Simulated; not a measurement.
# Ionisation potential and electron affinity of WTe2/WTe2 (bilayer of trigonal-prismatic sheets, stacked parallel)

Wanted: ionisation potential and electron affinity of WTe2/WTe2 (bilayer of trigonal-prismatic sheets, stacked parallel) from density functionals and G0W0.

Program: an electronic-structure code. Level of theory: density functionals and G0W0, plane waves, PAW, Coulomb interaction cut off across the vacuum. Results are calculated unless marked as measured.

### Step 1. Set-up

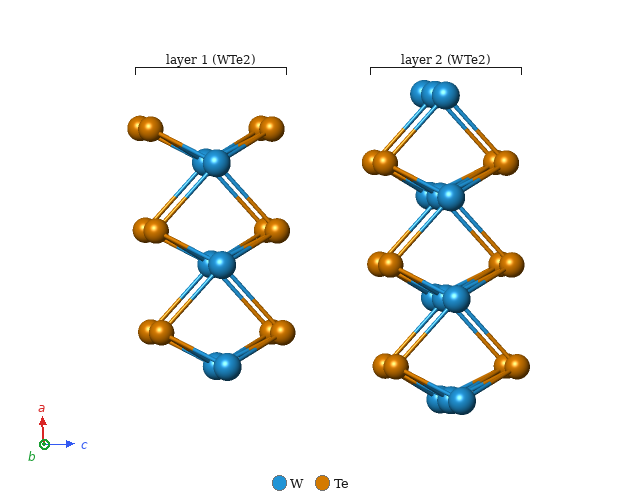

Start, viewed from the side, with the c axis across the page; tungsten blue, tellurium orange. 3×2×1 cells are drawn. Bonds to atoms that aren't drawn are left out. Some periodic images of atoms are drawn too.

The cell holds 6 atoms: 2 W and 4 Te. Its edges and angles: a = 3.509 Å, b = 3.509 Å, c = 44.300 Å, α = 90.0°, β = 90.0°, γ = 120.0°. Regions: layer 1 (WTe2), 3 atoms (1 W and 2 Te); layer 2 (WTe2), 3 atoms (1 W and 2 Te). Vacuum lies along c.

The structure was relaxed with PBE-D3(BJ). In the band run's own cell and settings the largest force is 0.16 eV/Å. The runs that relaxed it are not among those shown. Spin-orbit coupling is left out unless a step names it. The Coulomb interaction is cut off across the vacuum.

### Step 2. PBE, 6×6×1 mesh

The cheap functional maps the bands first; the places of the edges decide which points the dearer methods must see.

This step: DFT, PBE, plane waves, PAW; PAW set soft_1.

input.yaml

```yaml
crystal:
  lattice:
    - [3.5092395537, 0.0, 0.0]
    - [-1.7546197768, 3.0390906015, 0.0]
    - [0.0, 0.0, 44.3]
  atoms:
    - { symbol: W, position: [0.3333333333, 0.6666666667, 0.4221862876] }
    - { symbol: Te, position: [0.6666666667, 0.3333333333, 0.4633510253] }
    - { symbol: Te, position: [0.6666666667, 0.3333333333, 0.3810605692] }
    - { symbol: W, position: [0.0, 0.0, 0.5777675803] }
    - { symbol: Te, position: [0.3333333333, 0.6666666667, 0.6189394308] }
    - { symbol: Te, position: [0.3333333333, 0.6666666667, 0.536686501] }
  periodic: [true, true, false]
kpoints:
  mp_grid: { grid: [6, 6, 1] }
  band_path:
    path:
      - [0, 0, 0]
      - [0.5, 0, 0]
      - [0.3333333333333, 0.3333333333333, 0]
      - [0, 0, 0]
    npoints: 10
hamiltonian:
  xc: pbe
  pseudopotentials: { kind: paw, paw: { folder: soft_1 } }
scf:
  occupations: { method: fermi_dirac, width: 0.02 }
  n_extra_bands: 6
output:
  eigenvalues: true
  forces: true
  stress: true
  write_density: true
  write_potential: true
  elf: true
  volumetric_format: npy
```

Started as:

```sh
> dft run input.yaml --threads 8 --pin off --max-ram 17510MiB --backend cpu --events-out ev --progress --plain --runs-dir out
```

Numbers of over 12 decimals in the logs are rounded to 6 here.

Log:

```text
scf.n_extra_bands = 6 over 46 filled bands (N_el = 92.0): the run solves 52 bands
Engine: dft, x86_64-unknown-linux-gnu
Pseudopotentials: kind: paw
Pseudopotential: W, paw, valence charge 14, recommended cutoff 420 eV (normal), soft_1/W.paw
Pseudopotential: Te, paw, valence charge 16, recommended cutoff 420 eV (normal), soft_1/Te.paw
Functional definition: PBE
  parameter kappa = 0.804
  parameter beta = 0.066725
  exchange = pbe_x(kappa = kappa, mu = beta*pi^2/3)
  correlation = pbe_c(beta = beta)
Crystal: 6 atoms, lattice volume = 472.455 Å³
Basis set: ecut = 420 eV, 9179 PW (Γ), exchange–correlation on 48×48×600 points (8 copies of the dense FFT grid, shifted against one another)
Bands: 52, of which v1, the nominal top of the filled ones, is band 46 counted from 1 (45 counted from 0)
Symmetry: 6 space group operations
Space group: P3m1 (ITA 156), of the structure as read, at distance tolerance 7.8e-5 Å
k-points: 7 of 36 (time reversal used)
Non-local potential: W, projectors of the file, l = 0: 3, l = 1: 2, l = 2: 2, l = 3: 1
Non-local potential: Te, projectors of the file, l = 0: 2, l = 1: 2, l = 2: 2, l = 3: 1
PAW form: soft (Blöchl's): semilocal exchange-correlation on the pseudo side does not see the compensation charge
PAW one-centre angular grid: W, 590 points (default); XC on 64 Gauss nodes
PAW one-centre angular grid: Te, 590 points (default); XC on 64 Gauss nodes
Initial density: superposition of atomic densities (neutral atoms: chi_scale 0, normalization atom)
Initial wavefunctions: pseudopotential atomic-orbital guess
Functional: x = pbe(κ = 0.804, μ = 0.219515), c = pbe(β = 0.066725)
SCF iter   1: F=—  HF=-48693.133921 eV  |F-HF|=—  |Δ(HF+E_count)|=         —  Δρ=1.67e-2  dr2=4.71e0  ethr=3.10e-3  ⟨swp⟩=14.1  Hψ=2242  notcnv=0
preconditioner: auto → Resta (q_TF=auto, 2.077 Å⁻¹)  ε∞=3.3  [insulator: Δε(μ)=0.796 eV  Ē_g=6.806 eV  σ=0.020 eV  W_gap=1.00  n_scr=46 (ndim 8)  ℏωp=10.3 eV  f_vac=0.670  D(μ)=0.00/eV (n_scr^D=0)  ε∞_Penn≈3.3  vacuum switching on, ρ_ref=3.4e-3 e/Å³]
SCF iter   2: F=—  HF=-48692.571653 eV  |F-HF|=—  |Δ(HF+E_count)|=   5.62e-1  Δρ=1.31e-2  dr2=1.46e0  ethr=3.10e-3  ⟨swp⟩=4.0  Hψ=700  notcnv=0  defer=9
SCF iter   3: F=—  HF=-48692.387626 eV  |F-HF|=—  |Δ(HF+E_count)|=   1.84e-1  Δρ=5.59e-3  dr2=3.33e-1  ethr=1.59e-3  ⟨swp⟩=3.6  Hψ=616  notcnv=0  defer=9
SCF iter   4: F=—  HF=-48692.348184 eV  |F-HF|=—  |Δ(HF+E_count)|=   3.94e-2  Δρ=2.52e-3  dr2=5.87e-2  ethr=3.62e-4  ⟨swp⟩=2.4  Hψ=582  notcnv=0  defer=11
SCF iter   5: F=—  HF=-48692.343954 eV  |F-HF|=—  |Δ(HF+E_count)|=   4.23e-3  Δρ=8.57e-4  dr2=2.96e-2  ethr=6.38e-5  ⟨swp⟩=4.1  Hψ=660  notcnv=0  defer=11
SCF iter   6: F=—  HF=-48692.342123 eV  |F-HF|=—  |Δ(HF+E_count)|=   1.83e-3  Δρ=3.57e-4  dr2=4.98e-4  ethr=3.21e-5  ⟨swp⟩=3.3  Hψ=557  notcnv=0  defer=11
SCF iter   7: F=—  HF=-48692.342366 eV  |F-HF|=—  |Δ(HF+E_count)|=   2.43e-4  Δρ=1.14e-4  dr2=5.59e-4  ethr=5.41e-7  ⟨swp⟩=4.1  Hψ=930  notcnv=0  defer=11
SCF iter   8: F=—  HF=-48692.342340 eV  |F-HF|=—  |Δ(HF+E_count)|=   2.51e-5  Δρ=6.79e-5  dr2=2.06e-4  ethr=5.41e-7  ⟨swp⟩=3.0  Hψ=498  notcnv=0  defer=11
SCF iter   9: F=—  HF=-48692.342324 eV  |F-HF|=—  |Δ(HF+E_count)|=   1.59e-5  Δρ=2.80e-5  dr2=1.48e-5  ethr=2.24e-7  ⟨swp⟩=3.0  Hψ=550  notcnv=0  defer=11
SCF iter  10: F=—  HF=-48692.342281 eV  |F-HF|=—  |Δ(HF+E_count)|=   4.38e-5  Δρ=2.05e-5  dr2=1.02e-5  ethr=1.60e-8  ⟨swp⟩=3.9  Hψ=703  notcnv=0  defer=11
SCF iter  11: F=—  HF=-48692.342280 eV  |F-HF|=—  |Δ(HF+E_count)|=   3.31e-7  Δρ=1.15e-5  dr2=2.20e-6  ethr=1.11e-8  ⟨swp⟩=2.9  Hψ=563  notcnv=0  defer=11
SCF iter  12: F=—  HF=-48692.342280 eV  |F-HF|=—  |Δ(HF+E_count)|=   1.21e-7  Δρ=3.26e-6  dr2=1.36e-7  ethr=2.39e-9  ⟨swp⟩=3.3  Hψ=620  notcnv=0  defer=11
SCF iter  13: F=-48692.342280 eV  HF=-48692.342280 eV  |F-HF|=5.84e-8  |Δ(HF+E_count)|=   2.33e-8  Δρ=1.95e-6  dr2=7.02e-8  ethr=1.09e-10  ⟨swp⟩=28.1  Hψ=3885  notcnv=0
SCF 1 converged in 13 iterations: F = -48692.342280 eV  dr2 = 7.02e-8
[...]
NSCF: frozen V_eff on 31 k-points
SCF converged after 13 iterations
Free energy (F): -48692.342280 eV
Harris-Foulkes:  -48692.342280 eV  (|F-HF|=5.84e-8)
Internal energy: -48692.342280 eV  (E = F + TS)
E sigma→0 (E₀):  -48692.342280 eV
Fermi energy:    -4.046577 eV
--- Per-component energies (eV) ---
  E_band       = -2811.664074
  E_kinetic    = 1536.837565
  E_local      = -488811.058989  (includes V_loc(G=0)·N_el)
  E_nonlocal   = 216.547244
  E_hartree    = 243515.669111
  E_xc         = -1025.139715
  E_vxc        = -870.679211  (∫ρ·V_xc dr)
  E_paw        = -35844.364922  (= ΣΔE_a)
  E_vpaw       = -1914.567422  (= ΣTr[D̂ρ^β])
  E_aug_tail   = 0.000644  (compensation charges beyond the density's cutoff)
  E_ewald      = 231719.166782
  E_smearing   = -0.000000  (= −TS)
  E_closure    = -0.000000  (closes the sum)
  Σ components = -48692.342280   (vs F -48692.342280, Δ=0.00e0)
--- Forces (eV/Å), atoms counted from 1 ---
  atom   1  W      0.00000000    -0.00000000    -0.06972695
  atom   2  Te    -0.00000000     0.00000000    -0.01213919
  atom   3  Te    -0.00000000     0.00000000    -0.15590744
  atom   4  W      0.00000000    -0.00000000     0.06697634
  atom   5  Te     0.00000000     0.00000000     0.15810155
  atom   6  Te     0.00000000     0.00000000     0.01270864
  max |Σ_I F_I| component: 1.30e-5 eV/Å
--- 2D stress c σ (N/m, compression-positive) ---
        4.266742       0.000000       0.000000
        0.000000       4.266742       0.000000
        0.000000       0.000000       0.000000
  P = ½ c Tr σ = 4.2667 N/m
--- Band table (eV; the first three rows and the last of 7) ---
  k-point 0: bands = [... 42 lower, -5.4621, -5.4621, -5.4344, -4.6080, -1.5843 (-1.5843°), -1.5843 (-1.5843°), -1.4354, -1.4354, ... 2 higher]
  k-point 1: bands = [... 42 lower, -5.8926, -5.5835, -5.4308, -4.9814, -2.7124, -2.4852, -2.2836, -2.0681, ... 2 higher]
  k-point 2: bands = [... 42 lower, -5.9078, -5.7536, -5.4751, -5.3491, -3.1700, -2.8245, -2.7647, -2.6090, ... 2 higher]
  k-point 6: bands = [... 42 lower, -6.7134, -6.5798, -4.7013, -4.5975, -3.4910, -3.4208, -2.7852, -2.6626, ... 2 higher]
  ° read free of the cell's end (the report's vacuum.weakly_bound_levels)
```

Elapsed: 9 s, on 8 threads of Intel Xeon at 2.80GHz (Skylake/Cascade Lake), shared host; peak memory 1.6 GiB.

This step gave:

```
filled bands                    : 46
gap                             : 1.044 eV
valence top at                  : K
conduction bottom at            : k = (0.200, 0.200, 0.000)
least direct gap                : 1.106 eV
cell height                     : 44.3 Å
thickness between outer atoms   : 10.54 Å
ionisation potential (top face) : 4.638 eV
electron affinity (top face)    : 3.594 eV
```

The gap is indirect, with the least direct gap 0.06 eV higher.

The planar mean of the electrostatic potential energy oscillates, so the rows of the table below give means over windows of 2 Å about each position, cut where the curve ends. Its maxima inside the range that stand out by 2 % of the span (Å: eV): -5.3: -11.2, -4.3: -9.86, -2.5: -9.87, -1.6: -11.2, 0.0: -1.36, 1.6: -11.1, 2.5: -9.85, 4.3: -9.75, 5.3: -11.1. Its minima: -5.6: -11.9, -4.9: -12.4, -3.4: -16.1, -2.1: -12.5, -1.2: -11.8, 1.2: -11.8, 2.1: -12.5, 3.4: -16.0, 4.9: -12.4, 5.6: -11.8.

Planar mean of the electrostatic potential energy against height above the sheet's middle; means over each step:

| height above the sheet's middle (Å) | planar mean of the electrostatic potential energy (eV) |
| --- | --- |
| -12 | -0.0403 |
| -10 | -0.0408 |
| -8 | -0.139 |
| -6 | -7.15 |
| -4 | -13.2 |
| -2 | -11.5 |
| 0 | -4.17 |
| 2 | -11.4 |
| 4 | -13.1 |
| 6 | -7.07 |
| 8 | -0.0585 |
| 10 | 0.0399 |
| 12 | 0.0403 |

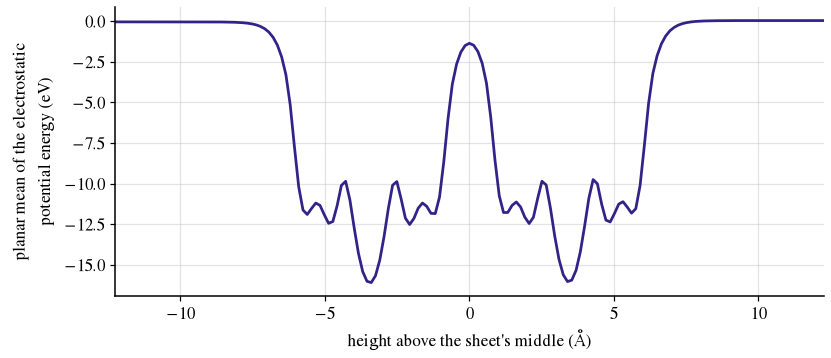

Planar mean of the electrostatic potential energy against height above the sheet's middle.

### Step 3. HSE06, 6×6×1 mesh

HSE06 mixes in a quarter of exact exchange at short range. Exchange couples all pairs of k points, which makes a full band path dear, so levels are read on the mesh and at chosen points.

This step: DFT, HSE06, plane waves, PAW; PAW set soft_1.

input.yaml: that of step 2 with these lines changed.

```diff
@@ -17,12 +17,12 @@
     path:
-      - [0, 0, 0]
-      - [0.5, 0, 0]
-      - [0.3333333333333, 0.3333333333333, 0]
-      - [0, 0, 0]
-    npoints: 10
+      - [0.0, 0.0, 0.0]
+      - [0.5, 0.0, 0.0]
+      - [0.3333333333, 0.3333333333, 0.0]
+      - [0.2, 0.2, 0.0]
+    npoints: 1
 hamiltonian:
-  xc: pbe
+  xc: hse06
   pseudopotentials: { kind: paw, paw: { folder: soft_1 } }
 scf:
-  occupations: { method: fermi_dirac, width: 0.02 }
+  occupations: { method: fixed }
   n_extra_bands: 6
@@ -30,7 +30 @@
   eigenvalues: true
-  forces: true
-  stress: true
-  write_density: true
-  write_potential: true
-  elf: true
-  volumetric_format: npy
```

Log:

```text
[...]
davidson cushion auto → on  (no smearing: the cushion is to keep the highest requested band from converging to the state above it; pin scf.eigensolver.cushion to override)
Crystal: 6 atoms, lattice volume = 472.455 Å³
Basis set: ecut = 420 eV, 9179 PW (Γ)
Bands: 52, of which v1, the nominal top of the filled ones, is band 46 counted from 1 (45 counted from 0)
[... 1 set-up line left out ...]
[...]
k-points: 7 of 36 (time reversal used)
[...]
iter 1 solved again at ethr=4.01e-3 eV; its pass at ethr=1.00e-1 eV (dr2=3.69e0 eV) is discarded
[...]
SCF iter  11: F=-48692.343396 eV  HF=-48692.343398 eV  |F-HF|=1.58e-6  |Δ(HF+E_count)|=   2.15e-5  Δρ=4.28e-5  dr2=4.32e-6  ethr=1.39e-7  ⟨swp⟩=3.3  Hψ=908  notcnv=0
SCF 1 stopped early in 11 iterations: F = -48692.343396 eV  dr2 = 4.32e-6
[...]
NSCF: frozen V_eff on 4 k-points
hybrid SCF converged: 2 outer / 13 inner (+11 warm-up), last move |dexx| = 2.34e-6 eV, tail = 1.01e-7 eV
Stability not checked: this state was not tested for a lower state beside it, because the functional holds exact exchange (a hybrid, or Hartree-Fock), whose exchange loop this test does not read (fock_operator; see scf.lower_state_search)
Free energy (F): -48711.916781 eV
Frozen-core exchange: fock
[...]
Internal energy: -48711.916781 eV  (E = F + TS)
E sigma→0 (E₀):  -48711.916781 eV
Fermi energy:    -4.894661 eV
[...]
--- Band table (eV; the first three rows and the last of 7) ---
  k-point 0: bands = [... 42 lower, -5.9178, -5.9178, -5.8498, -4.9326, -1.3302, -1.3302, -1.1646, -1.1646, ... 2 higher]
  k-point 1: bands = [... 42 lower, -6.4204, -6.0790, -5.8665, -5.3652, -2.5199, -2.2756, -2.0443, -1.8254, ... 2 higher]
  k-point 2: bands = [... 42 lower, -6.4030, -6.2376, -5.9685, -5.8310, -3.0080, -2.6320, -2.5889, -2.4200, ... 2 higher]
  k-point 6: bands = [... 42 lower, -7.3595, -7.2164, -5.0090, -4.8947, -3.3659, -3.2951, -2.6043, -2.4604, ... 2 higher]
  the weakly bound empty levels are not read free of the cell's end (exact_exchange)
```

Wall time 2 min (8 threads); peak memory 8.2 GiB.

This step gave:

```
gap                             : 1.441 eV
valence top at                  : K
conduction bottom at            : k = (0.200, 0.200, 0.000)
least direct gap                : 1.529 eV
cell height                     : 44.3 Å
thickness between outer atoms   : 10.54 Å
ionisation potential (top face) : 4.937 eV
electron affinity (top face)    : 3.497 eV
exact-exchange fraction         : 0.25
```

The gap stands +0.40 eV against PBE.

### Step 4. G0W0@PBE, 327 bands, 6×6×1 mesh

G0W0 replaces the xc potential by the self-energy, built once from these orbitals. Only a window of levels is corrected, while the sums run over the empty bands that the input names. This step takes PAW set soft_1 files.

This step: G0W0 on PBE, plane waves, PAW; PAW set soft_1.

input.yaml: that of step 3 with these lines changed.

```diff
@@ -15,11 +15,4 @@
   mp_grid: { grid: [6, 6, 1] }
-  band_path:
-    path:
-      - [0.0, 0.0, 0.0]
-      - [0.5, 0.0, 0.0]
-      - [0.3333333333, 0.3333333333, 0.0]
-      - [0.2, 0.2, 0.0]
-    npoints: 1
 hamiltonian:
-  xc: hse06
+  xc: pbe
   pseudopotentials: { kind: paw, paw: { folder: soft_1 } }
@@ -27,4 +20,7 @@
   occupations: { method: fixed }
-  n_extra_bands: 6
-output:
-  eigenvalues: true
+gw:
+  n_empty_bands: 281
+  ecut_chi: 41
+  qp_bands: [v2, c2]
+  qp_kpoints: band_edges
+  screening: { model: contour_deformation }
```

Log:

```text
[...]
Crystal: 6 atoms, lattice volume = 472.455 Å³
Basis set: ecut = 420 eV, 9179 PW (Γ)
Bands: 56, of which v1, the nominal top of the filled ones, is band 46 counted from 1 (45 counted from 0)
[... 1 set-up line left out ...]
[...]
k-points: 7 of 36 (time reversal used)
[...]
1    48     -2.4848   -12.5361    -3.3965   -16.5343  0.7312    -1.8642    -1.8831  root
[...]
6    45     -4.7009   -17.4815     0.6005   -17.0785  0.7258    -4.5043    -4.5034  root
     6    46     -4.5971   -17.6218     0.5792   -17.2591  0.7259    -4.3817    -4.3806  root
     6    47     -3.4906   -14.8287    -3.3707   -18.8768  0.7214    -2.7937    -2.8132  root
     6    48     -3.4204   -14.8613    -3.3449   -18.8847  0.7213    -2.7224    -2.7419  root
[key lines of the parts left out:]
SCF converged after 12 iterations
Free energy (F): -48692.342287 eV
Fermi energy:    -4.597123 eV
```

Wall time 91 s (8 threads); peak memory 6.1 GiB.

This step gave:

```
bands summed                                 : 327
plane waves in the screening matrix          : 257
G0W0 gap on the mesh                         : 1.417 eV
k of the valence top                         : 0, 0, 0
k of the conduction bottom                   : 0.1667, 0.1667, 0
starting gap on the mesh                     : 1.107 eV
least direct G0W0 gap on the computed points : 1.567 eV
```

The gap on the mesh goes from 1.11 eV to 1.42 eV, a correction of +0.31 eV, though a band edge has moved to another state. The start differs from the 1.04 eV found before because this mesh misses an edge.

### Step 5. G0W0@PBE, 742 bands, 6×6×1 mesh

Bands and screening cutoff are moved together, since each hides the error of the other.

input.yaml: that of step 4 with these lines changed.

```diff
@@ -20,5 +20,6 @@
   occupations: { method: fixed }
+  convergence: { dr2_threshold: 1.0e-10 }
 gw:
-  n_empty_bands: 281
-  ecut_chi: 41
+  n_empty_bands: 696
+  ecut_chi: 75.0
   qp_bands: [v2, c2]
```

Log:

```text
[...]
Crystal: 6 atoms, lattice volume = 472.455 Å³
Basis set: ecut = 420 eV, 9179 PW (Γ)
Bands: 56, of which v1, the nominal top of the filled ones, is band 46 counted from 1 (45 counted from 0)
[... 1 set-up line left out ...]
[...]
k-points: 7 of 36 (time reversal used)
[...]
1    48     -2.4849   -12.5361    -3.6926   -16.5343  0.7245    -2.1751    -2.1793  root
[...]
6    45     -4.7010   -17.4815     0.3147   -17.0785  0.7192    -4.7895    -4.7893  root
     6    46     -4.5972   -17.6218     0.2874   -17.2592  0.7192    -4.6725    -4.6723  root
     6    47     -3.4907   -14.8287    -3.6766   -18.8768  0.7128    -3.1145    -3.1192  root
     6    48     -3.4205   -14.8613    -3.6515   -18.8847  0.7128    -3.0440    -3.0486  root
[key lines of the parts left out:]
SCF converged after 16 iterations
Free energy (F): -48692.342287 eV
Fermi energy:    -4.597190 eV
```

Run time: 8.8 min. Hardware: 8 threads; peak memory 15 GiB; 62 min of CPU time.

Numbers from this step:

- bands summed: 742
- plane waves in the screening matrix: 753
- G0W0 gap on the mesh: 1.468 eV
- k of the valence top: 0.3333, 0.3333, 0
- k of the conduction bottom: 0.1667, 0.1667, 0
- starting gap on the mesh: 1.107 eV
- least direct G0W0 gap on the computed points: 1.553 eV

Against the run with 6×6×1 mesh, 281 empty bands, screening to 41 eV, PAW set soft_1 files, the gap moves by +0.05 eV.

### Step 6. Edges on one scale

Energies in eV below the vacuum level of the top face. Times are wall times on 8 threads of Intel Xeon at 2.80GHz (Skylake/Cascade Lake), shared host, good to a factor of about two.

| level | mesh | ionisation potential | electron affinity | difference | time |
| --- | --- | --- | --- | --- | --- |
| PBE | 6×6×1 | 4.64 | 3.59 | 1.04 | 9 s |
| HSE06 | 6×6×1 | 4.94 | 3.50 | 1.44 | 2 min |
| G0W0@PBE, 327 bands | 6×6×1 | 4.39 | 2.97 | 1.42 | 91 s |
| G0W0@PBE, 742 bands | 6×6×1 | 4.71 | 3.24 | 1.47 | 8.8 min |

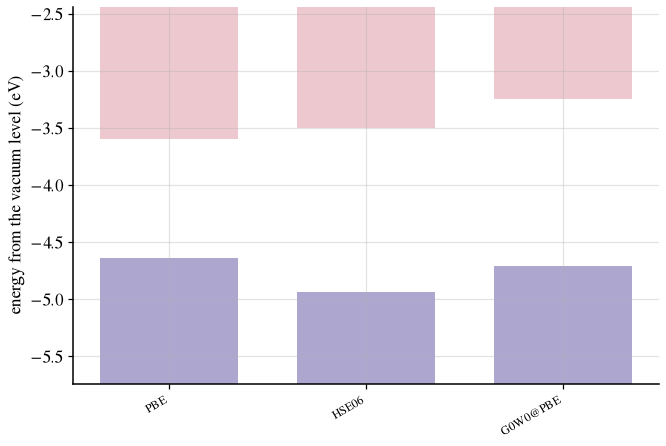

Valence (lower) and conduction (upper) bands against the vacuum level.

### Step 7. Outcome

| Property | Result |
| --- | --- |
| PBE | IP 4.64 eV, EA 3.59 eV |
| HSE06 | IP 4.94 eV, EA 3.50 eV |
| G0W0@PBE, 742 bands (short of the band limit) | IP 4.71 eV, EA 3.24 eV |
| estimated G0W0 limit | IP 4.97 eV, EA 3.46 eV |
| known limits | not at the basis limit; coarse mesh for a sheet; no spin-orbit coupling |

In words: From 327 to 742 bands the ionisation potential grows by +0.33 eV while the gap changes by +0.05 eV. A line in one over the bands estimates limits of 4.97 eV and 3.46 eV. The sheet has a dipole: the vacuum levels of its two faces differ (by 0.08 eV in one of the runs), so the bottom face's values shift. The 6×6×1 mesh misses a band edge: over a band path and the mesh of a run apart the PBE gap is 1.04 eV, so the G0W0 gap over the zone may lie about 0.06 eV below its value on the mesh. Absolute G0W0 levels, the valence edge above all, usually converge more slowly with bands than the gap, and all values hold for this one mesh. The mesh in the plane is coarse for a sheet; gap and any exciton binding can still move on denser ones. The many-body steps are scalar-relativistic: spin-orbit coupling is not in them.

[Paths, hosts, dates, memory and timing lines, banners, echoed tables and standing remarks are left out of the program output.]

[Logs are printed without paths, hosts, clocks, repeated set-up lines and the standing remarks that a program may print on its own settings, such as how far it seeks lower states.]

[Runs of the session that timed out or met a known fault of the program may be left out.]

[Cells called generated may have been cut or substituted from an entry of the Crystallography Open Database or the Materials Project.]

[Hosts, paths, dates, database ids (printed as entryN), source tags and the programs' standing remarks are cut or masked in the printed files.]
